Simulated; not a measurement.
Run report: BSi2H9O, molecular dynamics (part 1 of 5)

BSi2H9O, computed with RKS PBE0/def2-SVP.

It belongs to a series of runs on one base structure; here: dynamics from the highest image of the converged band. Figures and captions count atoms from 1; the log counts them from 0 in places.

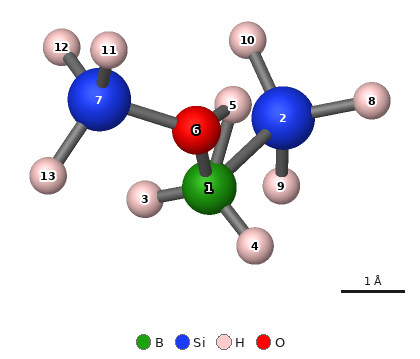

**Figure 1.** The starting structure (ball-and-stick view, seen at a tilt; atoms are numbered from 1 in the order of the input).

**The input**
```yaml
crystal:
  periodic: [false, false, false]
  atoms:
    - { symbol: B, position_ang: [-0.852561, -0.377789, 0.233803] }
    - { symbol: Si, position_ang: [0.63902, -1.516833, 1.294942] }
    - { symbol: H, position_ang: [-0.911973, -0.96039, -0.830658] }
    - { symbol: H, position_ang: [-1.786246, -0.454042, 0.999506] }
    - { symbol: H, position_ang: [0.364342, 0.230217, 0.60267] }
    - { symbol: O, position_ang: [-0.31139, 1.103455, 0.09276] }
    - { symbol: Si, position_ang: [-0.021258, 1.77228, -1.438481] }
    - { symbol: H, position_ang: [0.860803, -1.159911, 2.730724] }
    - { symbol: H, position_ang: [-0.137593, -2.790142, 1.220419] }
    - { symbol: H, position_ang: [1.978112, -1.735823, 0.658863] }
    - { symbol: H, position_ang: [0.421718, 3.175334, -1.21912] }
    - { symbol: H, position_ang: [1.047386, 0.99517, -2.131133] }
    - { symbol: H, position_ang: [-1.290563, 1.718472, -2.214495] }
basis:
  gaussian: { orbitals: def2-SVP }
hamiltonian:
  xc: pbe0
md:
  timestep: 0.5
  n_steps: 200
  ensemble: nve
  temperature: 100.0
  initial_velocities: maxwell_boltzmann
  seed: 7625
```

Machine: 2 threads of Intel Xeon (Sapphire Rapids), 16 GiB of memory available, shared host.

Run as:
```bash
dft run input.yaml --threads 2 --pin off --max-ram 3072MiB --backend cpu --events-out ev --progress --plain --runs-dir out
```

**Output**
```
Engine: dft, x86_64-unknown-linux-gnu
Functional definition: PBE0
  parameter a = 0.25
  parameter kappa = 0.804
  parameter beta = 0.06672455060314922
  exchange = (1 - a)*pbe_x(kappa = kappa, mu = beta*pi^2/3) + a*exact_x
  correlation = pbe_c(beta = beta)
1145 factors; integrals over basis functions are off by at most 3.2e-4 eV
mean field evaluation 1: about -18604.0644 eV, gradient 3.7e1 eV
mean field evaluation 2: about -18599.8949 eV, gradient 6.1e1 eV
mean field evaluation 4: about -18606.9614 eV, gradient 2.2e0 eV
mean field evaluation 8: about -18606.9924 eV, gradient 8.3e-2 eV
mean field evaluation 16: about -18606.9925 eV, gradient 2.9e-5 eV
mean field -18606.99247329 eV, -683.7943611209 hartree, gradient 2.9e-5 eV, S^2 0.000000; 0 other end points of the search recorded, 0 dependent functions left out
the calculation of the forces begins
reference -18606.99250474 eV, -683.7943622767 hartree; 25, 25 occupied and 84, 84 virtual orbitals, 1145 factors
md step     0: t =     0.00 fs  T =   100.0 K  F+E_penalty+E_count = -18606.99247329 eV  E_kin = 0.142186 eV  conserved = -18606.85028729 eV  (24 SCF iters)
these checks for a lower state are left out or cut short: starts, cluster_reference, orbital_swaps, neighbouring_geometries, increment
1145 factors; integrals over basis functions are off by at most 3.1e-4 eV
mean field -18606.99026542 eV, -683.7942799830 hartree, gradient 1.7e-5 eV, S^2 0.000000; 0 other end points of the search recorded, 0 dependent functions left out
the calculation of the forces begins
reference -18606.99029685 eV, -683.7942811383 hartree; 25, 25 occupied and 84, 84 virtual orbitals, 1145 factors
md step     1: t =     0.50 fs  T =    98.5 K  F+E_penalty+E_count = -18606.99026542 eV  E_kin = 0.139997 eV  conserved = -18606.85026833 eV  (28 SCF iters)
[... from here on the SCF iterations and repeated set-up lines of each step are left out, up to the last step ...]
md step     2: t =     1.00 fs  T =    94.1 K  F+E_penalty+E_count = -18606.98407625 eV  E_kin = 0.133863 eV  conserved = -18606.85021275 eV  (28 SCF iters)
md step     3: t =     1.50 fs  T =    87.7 K  F+E_penalty+E_count = -18606.97479553 eV  E_kin = 0.124666 eV  conserved = -18606.85012915 eV  (28 SCF iters)
md step     4: t =     2.00 fs  T =    80.0 K  F+E_penalty+E_count = -18606.96374857 eV  E_kin = 0.113716 eV  conserved = -18606.85003272 eV  (23 SCF iters)
md step     5: t =     2.50 fs  T =    72.1 K  F+E_penalty+E_count = -18606.95246319 eV  E_kin = 0.102523 eV  conserved = -18606.84994029 eV  (23 SCF iters)
md step     6: t =     3.00 fs  T =    65.1 K  F+E_penalty+E_count = -18606.94240395 eV  E_kin = 0.092536 eV  conserved = -18606.84986767 eV  (23 SCF iters)
md step     7: t =     3.50 fs  T =    59.7 K  F+E_penalty+E_count = -18606.93472326 eV  E_kin = 0.084897 eV  conserved = -18606.84982615 eV  (23 SCF iters)
md step     8: t =     4.00 fs  T =    56.4 K  F+E_penalty+E_count = -18606.93008368 eV  E_kin = 0.080264 eV  conserved = -18606.84981996 eV  (23 SCF iters)
md step     9: t =     4.50 fs  T =    55.4 K  F+E_penalty+E_count = -18606.92858965 eV  E_kin = 0.078744 eV  conserved = -18606.84984579 eV  (23 SCF iters)
md step    10: t =     5.00 fs  T =    56.2 K  F+E_penalty+E_count = -18606.92983983 eV  E_kin = 0.079946 eV  conserved = -18606.84989361 eV  (23 SCF iters)
md step    11: t =     5.50 fs  T =    58.5 K  F+E_penalty+E_count = -18606.93308295 eV  E_kin = 0.083133 eV  conserved = -18606.84994949 eV  (23 SCF iters)
md step    12: t =     6.00 fs  T =    61.5 K  F+E_penalty+E_count = -18606.93743611 eV  E_kin = 0.087437 eV  conserved = -18606.84999915 eV  (28 SCF iters)
md step    13: t =     6.50 fs  T =    64.8 K  F+E_penalty+E_count = -18606.94211360 eV  E_kin = 0.092083 eV  conserved = -18606.85003010 eV  (28 SCF iters)
md step    14: t =     7.00 fs  T =    67.9 K  F+E_penalty+E_count = -18606.94662326 eV  E_kin = 0.096589 eV  conserved = -18606.85003442 eV  (28 SCF iters)
md step    15: t =     7.50 fs  T =    71.0 K  F+E_penalty+E_count = -18606.95089547 eV  E_kin = 0.100887 eV  conserved = -18606.85000892 eV  (28 SCF iters)
md step    16: t =     8.00 fs  T =    74.1 K  F+E_penalty+E_count = -18606.95533340 eV  E_kin = 0.105377 eV  conserved = -18606.84995679 eV  (29 SCF iters)
md step    17: t =     8.50 fs  T =    78.0 K  F+E_penalty+E_count = -18606.96077694 eV  E_kin = 0.110892 eV  conserved = -18606.84988524 eV  (28 SCF iters)
md step    18: t =     9.00 fs  T =    83.4 K  F+E_penalty+E_count = -18606.96839176 eV  E_kin = 0.118587 eV  conserved = -18606.84980433 eV  (25 SCF iters)
md step    19: t =     9.50 fs  T =    91.3 K  F+E_penalty+E_count = -18606.97949763 eV  E_kin = 0.129769 eV  conserved = -18606.84972912 eV  (27 SCF iters)
md step    20: t =    10.00 fs  T =   102.4 K  F+E_penalty+E_count = -18606.99534337 eV  E_kin = 0.145667 eV  conserved = -18606.84967601 eV  (27 SCF iters)
md step    21: t =    10.50 fs  T =   117.6 K  F+E_penalty+E_count = -18607.01686012 eV  E_kin = 0.167200 eV  conserved = -18606.84965975 eV  (28 SCF iters)
md step    22: t =    11.00 fs  T =   137.0 K  F+E_penalty+E_count = -18607.04443243 eV  E_kin = 0.194741 eV  conserved = -18606.84969143 eV  (28 SCF iters)
md step    23: t =    11.50 fs  T =   160.3 K  F+E_penalty+E_count = -18607.07774065 eV  E_kin = 0.227968 eV  conserved = -18606.84977216 eV  (27 SCF iters)
md step    24: t =    12.00 fs  T =   187.0 K  F+E_penalty+E_count = -18607.11575612 eV  E_kin = 0.265869 eV  conserved = -18606.84988736 eV  (27 SCF iters)
md step    25: t =    12.50 fs  T =   215.9 K  F+E_penalty+E_count = -18607.15696427 eV  E_kin = 0.306959 eV  conserved = -18606.85000534 eV  (27 SCF iters)
md step    26: t =    13.00 fs  T =   246.0 K  F+E_penalty+E_count = -18607.19982948 eV  E_kin = 0.349744 eV  conserved = -18606.85008551 eV  (27 SCF iters)
md step    27: t =    13.50 fs  T =   276.6 K  F+E_penalty+E_count = -18607.24336463 eV  E_kin = 0.393265 eV  conserved = -18606.85009925 eV  (27 SCF iters)
md step    28: t =    14.00 fs  T =   307.6 K  F+E_penalty+E_count = -18607.28748248 eV  E_kin = 0.437418 eV  conserved = -18606.85006437 eV  (28 SCF iters)
md step    29: t =    14.50 fs  T =   339.5 K  F+E_penalty+E_count = -18607.33271810 eV  E_kin = 0.482672 eV  conserved = -18606.85004631 eV  (27 SCF iters)
md step    30: t =    15.00 fs  T =   372.2 K  F+E_penalty+E_count = -18607.37927955 eV  E_kin = 0.529156 eV  conserved = -18606.85012380 eV  (27 SCF iters)
md step    31: t =    15.50 fs  T =   404.9 K  F+E_penalty+E_count = -18607.42598834 eV  E_kin = 0.575667 eV  conserved = -18606.85032104 eV  (27 SCF iters)
md step    32: t =    16.00 fs  T =   435.7 K  F+E_penalty+E_count = -18607.47004340 eV  E_kin = 0.619470 eV  conserved = -18606.85057336 eV  (27 SCF iters)
md step    33: t =    16.50 fs  T =   462.3 K  F+E_penalty+E_count = -18607.50802630 eV  E_kin = 0.657256 eV  conserved = -18606.85076997 eV  (27 SCF iters)
md step    34: t =    17.00 fs  T =   483.0 K  F+E_penalty+E_count = -18607.53752891 eV  E_kin = 0.686697 eV  conserved = -18606.85083146 eV  (27 SCF iters)
md step    35: t =    17.50 fs  T =   497.6 K  F+E_penalty+E_count = -18607.55829259 eV  E_kin = 0.707538 eV  conserved = -18606.85075468 eV  (27 SCF iters)
md step    36: t =    18.00 fs  T =   507.5 K  F+E_penalty+E_count = -18607.57221037 eV  E_kin = 0.721612 eV  conserved = -18606.85059862 eV  (27 SCF iters)
md step    37: t =    18.50 fs  T =   514.8 K  F+E_penalty+E_count = -18607.58237616 eV  E_kin = 0.731933 eV  conserved = -18606.85044365 eV  (25 SCF iters)
md step    38: t =    19.00 fs  T =   521.5 K  F+E_penalty+E_count = -18607.59179896 eV  E_kin = 0.741446 eV  conserved = -18606.85035342 eV  (27 SCF iters)
md step    39: t =    19.50 fs  T =   528.9 K  F+E_penalty+E_count = -18607.60234721 eV  E_kin = 0.751988 eV  conserved = -18606.85035953 eV  (27 SCF iters)
md step    40: t =    20.00 fs  T =   537.1 K  F+E_penalty+E_count = -18607.61419971 eV  E_kin = 0.763741 eV  conserved = -18606.85045919 eV  (27 SCF iters)
md step    41: t =    20.50 fs  T =   545.2 K  F+E_penalty+E_count = -18607.62585525 eV  E_kin = 0.775235 eV  conserved = -18606.85062043 eV  (27 SCF iters)
md step    42: t =    21.00 fs  T =   551.3 K  F+E_penalty+E_count = -18607.63462515 eV  E_kin = 0.783836 eV  conserved = -18606.85078917 eV  (26 SCF iters)
md step    43: t =    21.50 fs  T =   553.2 K  F+E_penalty+E_count = -18607.63748990 eV  E_kin = 0.786588 eV  conserved = -18606.85090166 eV  (26 SCF iters)
md step    44: t =    22.00 fs  T =   549.5 K  F+E_penalty+E_count = -18607.63214198 eV  E_kin = 0.781244 eV  conserved = -18606.85089827 eV  (26 SCF iters)
md step    45: t =    22.50 fs  T =   539.6 K  F+E_penalty+E_count = -18607.61794749 eV  E_kin = 0.767194 eV  conserved = -18606.85075340 eV  (26 SCF iters)
md step    46: t =    23.00 fs  T =   524.6 K  F+E_penalty+E_count = -18607.59640652 eV  E_kin = 0.745908 eV  conserved = -18606.85049833 eV  (26 SCF iters)
md step    47: t =    23.50 fs  T =   506.8 K  F+E_penalty+E_count = -18607.57076194 eV  E_kin = 0.720541 eV  conserved = -18606.85022058 eV  (26 SCF iters)
md step    48: t =    24.00 fs  T =   488.6 K  F+E_penalty+E_count = -18607.54478547 eV  E_kin = 0.694766 eV  conserved = -18606.85001957 eV  (27 SCF iters)
md step    49: t =    24.50 fs  T =   472.2 K  F+E_penalty+E_count = -18607.52136411 eV  E_kin = 0.671418 eV  conserved = -18606.84994593 eV  (27 SCF iters)
md step    50: t =    25.00 fs  T =   458.4 K  F+E_penalty+E_count = -18607.50175947 eV  E_kin = 0.651788 eV  conserved = -18606.84997134 eV  (27 SCF iters)
md step    51: t =    25.50 fs  T =   447.3 K  F+E_penalty+E_count = -18607.48596349 eV  E_kin = 0.635942 eV  conserved = -18606.85002104 eV  (27 SCF iters)
md step    52: t =    26.00 fs  T =   438.7 K  F+E_penalty+E_count = -18607.47373076 eV  E_kin = 0.623701 eV  conserved = -18606.85002935 eV  (27 SCF iters)
md step    53: t =    26.50 fs  T =   432.9 K  F+E_penalty+E_count = -18607.46547329 eV  E_kin = 0.615494 eV  conserved = -18606.84997939 eV  (27 SCF iters)
md step    54: t =    27.00 fs  T =   430.8 K  F+E_penalty+E_count = -18607.46246485 eV  E_kin = 0.612566 eV  conserved = -18606.84989889 eV  (27 SCF iters)
md step    55: t =    27.50 fs  T =   433.6 K  F+E_penalty+E_count = -18607.46637875 eV  E_kin = 0.616543 eV  conserved = -18606.84983581 eV  (27 SCF iters)
md step    56: t =    28.00 fs  T =   442.2 K  F+E_penalty+E_count = -18607.47852134 eV  E_kin = 0.628689 eV  conserved = -18606.84983212 eV  (25 SCF iters)
md step    57: t =    28.50 fs  T =   456.6 K  F+E_penalty+E_count = -18607.49915122 eV  E_kin = 0.649242 eV  conserved = -18606.84990873 eV  (27 SCF iters)
md step    58: t =    29.00 fs  T =   476.2 K  F+E_penalty+E_count = -18607.52712272 eV  E_kin = 0.677060 eV  conserved = -18606.85006245 eV  (27 SCF iters)
md step    59: t =    29.50 fs  T =   499.1 K  F+E_penalty+E_count = -18607.55993440 eV  E_kin = 0.709670 eV  conserved = -18606.85026403 eV  (27 SCF iters)
md step    60: t =    30.00 fs  T =   523.1 K  F+E_penalty+E_count = -18607.59418296 eV  E_kin = 0.743718 eV  conserved = -18606.85046526 eV  (27 SCF iters)
md step    61: t =    30.50 fs  T =   545.6 K  F+E_penalty+E_count = -18607.62632966 eV  E_kin = 0.775720 eV  conserved = -18606.85060965 eV  (27 SCF iters)
md step    62: t =    31.00 fs  T =   564.7 K  F+E_penalty+E_count = -18607.65359455 eV  E_kin = 0.802940 eV  conserved = -18606.85065455 eV  (27 SCF iters)
md step    63: t =    31.50 fs  T =   579.6 K  F+E_penalty+E_count = -18607.67465146 eV  E_kin = 0.824055 eV  conserved = -18606.85059692 eV  (27 SCF iters)
md step    64: t =    32.00 fs  T =   590.3 K  F+E_penalty+E_count = -18607.68974460 eV  E_kin = 0.839259 eV  conserved = -18606.85048511 eV  (27 SCF iters)
md step    65: t =    32.50 fs  T =   597.6 K  F+E_penalty+E_count = -18607.70004783 eV  E_kin = 0.849646 eV  conserved = -18606.85040179 eV  (27 SCF iters)
md step    66: t =    33.00 fs  T =   602.1 K  F+E_penalty+E_count = -18607.70654842 eV  E_kin = 0.856137 eV  conserved = -18606.85041145 eV  (27 SCF iters)
md step    67: t =    33.50 fs  T =   603.9 K  F+E_penalty+E_count = -18607.70917956 eV  E_kin = 0.858666 eV  conserved = -18606.85051336 eV  (26 SCF iters)
md step    68: t =    34.00 fs  T =   602.2 K  F+E_penalty+E_count = -18607.70682989 eV  E_kin = 0.856185 eV  conserved = -18606.85064506 eV  (27 SCF iters)
md step    69: t =    34.50 fs  T =   596.0 K  F+E_penalty+E_count = -18607.69819086 eV  E_kin = 0.847462 eV  conserved = -18606.85072932 eV  (27 SCF iters)
md step    70: t =    35.00 fs  T =   585.2 K  F+E_penalty+E_count = -18607.68278749 eV  E_kin = 0.832064 eV  conserved = -18606.85072362 eV  (27 SCF iters)
md step    71: t =    35.50 fs  T =   570.3 K  F+E_penalty+E_count = -18607.66150579 eV  E_kin = 0.810870 eV  conserved = -18606.85063552 eV  (27 SCF iters)
md step    72: t =    36.00 fs  T =   552.7 K  F+E_penalty+E_count = -18607.63639382 eV  E_kin = 0.785887 eV  conserved = -18606.85050652 eV  (27 SCF iters)
md step    73: t =    36.50 fs  T =   534.2 K  F+E_penalty+E_count = -18607.60996544 eV  E_kin = 0.759578 eV  conserved = -18606.85038699 eV  (27 SCF iters)
md step    74: t =    37.00 fs  T =   516.3 K  F+E_penalty+E_count = -18607.58438690 eV  E_kin = 0.734071 eV  conserved = -18606.85031592 eV  (27 SCF iters)
md step    75: t =    37.50 fs  T =   499.7 K  F+E_penalty+E_count = -18607.56084726 eV  E_kin = 0.710535 eV  conserved = -18606.85031198 eV  (25 SCF iters)
md step    76: t =    38.00 fs  T =   484.5 K  F+E_penalty+E_count = -18607.53926768 eV  E_kin = 0.688898 eV  conserved = -18606.85036961 eV  (27 SCF iters)
md step    77: t =    38.50 fs  T =   469.8 K  F+E_penalty+E_count = -18607.51841360 eV  E_kin = 0.667958 eV  conserved = -18606.85045546 eV  (27 SCF iters)
md step    78: t =    39.00 fs  T =   454.3 K  F+E_penalty+E_count = -18607.49643392 eV  E_kin = 0.645917 eV  conserved = -18606.85051666 eV  (28 SCF iters)
md step    79: t =    39.50 fs  T =   436.9 K  F+E_penalty+E_count = -18607.47174197 eV  E_kin = 0.621250 eV  conserved = -18606.85049176 eV  (28 SCF iters)
md step    80: t =    40.00 fs  T =   417.5 K  F+E_penalty+E_count = -18607.44400894 eV  E_kin = 0.593666 eV  conserved = -18606.85034338 eV  (27 SCF iters)
md step    81: t =    40.50 fs  T =   397.2 K  F+E_penalty+E_count = -18607.41479271 eV  E_kin = 0.564701 eV  conserved = -18606.85009134 eV  (27 SCF iters)
md step    82: t =    41.00 fs  T =   378.0 K  F+E_penalty+E_count = -18607.38728467 eV  E_kin = 0.537457 eV  conserved = -18606.84982767 eV  (27 SCF iters)
md step    83: t =    41.50 fs  T =   362.4 K  F+E_penalty+E_count = -18607.36501069 eV  E_kin = 0.515337 eV  conserved = -18606.84967402 eV  (27 SCF iters)
md step    84: t =    42.00 fs  T =   351.9 K  F+E_penalty+E_count = -18607.35010479 eV  E_kin = 0.500405 eV  conserved = -18606.84970014 eV  (27 SCF iters)
md step    85: t =    42.50 fs  T =   346.3 K  F+E_penalty+E_count = -18607.34229307 eV  E_kin = 0.492418 eV  conserved = -18606.84987490 eV  (27 SCF iters)
md step    86: t =    43.00 fs  T =   344.1 K  F+E_penalty+E_count = -18607.33930163 eV  E_kin = 0.489209 eV  conserved = -18606.85009296 eV  (27 SCF iters)
md step    87: t =    43.50 fs  T =   343.3 K  F+E_penalty+E_count = -18607.33832069 eV  E_kin = 0.488070 eV  conserved = -18606.85025067 eV  (27 SCF iters)
md step    88: t =    44.00 fs  T =   342.6 K  F+E_penalty+E_count = -18607.33745859 eV  E_kin = 0.487153 eV  conserved = -18606.85030562 eV  (27 SCF iters)
md step    89: t =    44.50 fs  T =   341.9 K  F+E_penalty+E_count = -18607.33636147 eV  E_kin = 0.486088 eV  conserved = -18606.85027334 eV  (27 SCF iters)
md step    90: t =    45.00 fs  T =   341.6 K  F+E_penalty+E_count = -18607.33594597 eV  E_kin = 0.485744 eV  conserved = -18606.85020174 eV  (27 SCF iters)
md step    91: t =    45.50 fs  T =   342.9 K  F+E_penalty+E_count = -18607.33764045 eV  E_kin = 0.487499 eV  conserved = -18606.85014194 eV  (27 SCF iters)
md step    92: t =    46.00 fs  T =   346.3 K  F+E_penalty+E_count = -18607.34257878 eV  E_kin = 0.492448 eV  conserved = -18606.85013039 eV  (27 SCF iters)
md step    93: t =    46.50 fs  T =   352.2 K  F+E_penalty+E_count = -18607.35101279 eV  E_kin = 0.500828 eV  conserved = -18606.85018510 eV  (27 SCF iters)
md step    94: t =    47.00 fs  T =   359.9 K  F+E_penalty+E_count = -18607.36203941 eV  E_kin = 0.511738 eV  conserved = -18606.85030106 eV  (25 SCF iters)
md step    95: t =    47.50 fs  T =   368.0 K  F+E_penalty+E_count = -18607.37368988 eV  E_kin = 0.523237 eV  conserved = -18606.85045264 eV  (27 SCF iters)
md step    96: t =    48.00 fs  T =   374.7 K  F+E_penalty+E_count = -18607.38338059 eV  E_kin = 0.532787 eV  conserved = -18606.85059345 eV  (27 SCF iters)
md step    97: t =    48.50 fs  T =   378.4 K  F+E_penalty+E_count = -18607.38867977 eV  E_kin = 0.538011 eV  conserved = -18606.85066892 eV  (27 SCF iters)
md step    98: t =    49.00 fs  T =   378.1 K  F+E_penalty+E_count = -18607.38818098 eV  E_kin = 0.537539 eV  conserved = -18606.85064157 eV  (27 SCF iters)
md step    99: t =    49.50 fs  T =   373.9 K  F+E_penalty+E_count = -18607.38209365 eV  E_kin = 0.531576 eV  conserved = -18606.85051792 eV  (27 SCF iters)
md step   100: t =    50.00 fs  T =   367.0 K  F+E_penalty+E_count = -18607.37213472 eV  E_kin = 0.521774 eV  conserved = -18606.85036093 eV  (27 SCF iters)
md step   101: t =    50.50 fs  T =   358.9 K  F+E_penalty+E_count = -18607.36059167 eV  E_kin = 0.510336 eV  conserved = -18606.85025612 eV  (27 SCF iters)
md step   102: t =    51.00 fs  T =   350.8 K  F+E_penalty+E_count = -18607.34903549 eV  E_kin = 0.498780 eV  conserved = -18606.85025545 eV  (27 SCF iters)
md step   103: t =    51.50 fs  T =   342.6 K  F+E_penalty+E_count = -18607.33752856 eV  E_kin = 0.487190 eV  conserved = -18606.85033862 eV  (27 SCF iters)
md step   104: t =    52.00 fs  T =   333.7 K  F+E_penalty+E_count = -18607.32488771 eV  E_kin = 0.474456 eV  conserved = -18606.85043132 eV  (27 SCF iters)
md step   105: t =    52.50 fs  T =   323.0 K  F+E_penalty+E_count = -18607.30976025 eV  E_kin = 0.459299 eV  conserved = -18606.85046137 eV  (27 SCF iters)
md step   106: t =    53.00 fs  T =   310.4 K  F+E_penalty+E_count = -18607.29171739 eV  E_kin = 0.441319 eV  conserved = -18606.85039875 eV  (27 SCF iters)
md step   107: t =    53.50 fs  T =   296.4 K  F+E_penalty+E_count = -18607.27172698 eV  E_kin = 0.421463 eV  conserved = -18606.85026360 eV  (27 SCF iters)
md step   108: t =    54.00 fs  T =   282.6 K  F+E_penalty+E_count = -18607.25188390 eV  E_kin = 0.401781 eV  conserved = -18606.85010298 eV  (27 SCF iters)
md step   109: t =    54.50 fs  T =   270.6 K  F+E_penalty+E_count = -18607.23470119 eV  E_kin = 0.384735 eV  conserved = -18606.84996584 eV  (27 SCF iters)
md step   110: t =    55.00 fs  T =   261.9 K  F+E_penalty+E_count = -18607.22234084 eV  E_kin = 0.372453 eV  conserved = -18606.84988752 eV  (28 SCF iters)
md step   111: t =    55.50 fs  T =   257.5 K  F+E_penalty+E_count = -18607.21604681 eV  E_kin = 0.366164 eV  conserved = -18606.84988244 eV  (29 SCF iters)
```

Time and hardware: the PBE0/def2-SVP dynamics run behind this (13 atoms in its input) took 8.5 min of wall time on 2 threads of Intel Xeon Platinum 8488C (Sapphire Rapids). The machine was shared, and the program was a development build.
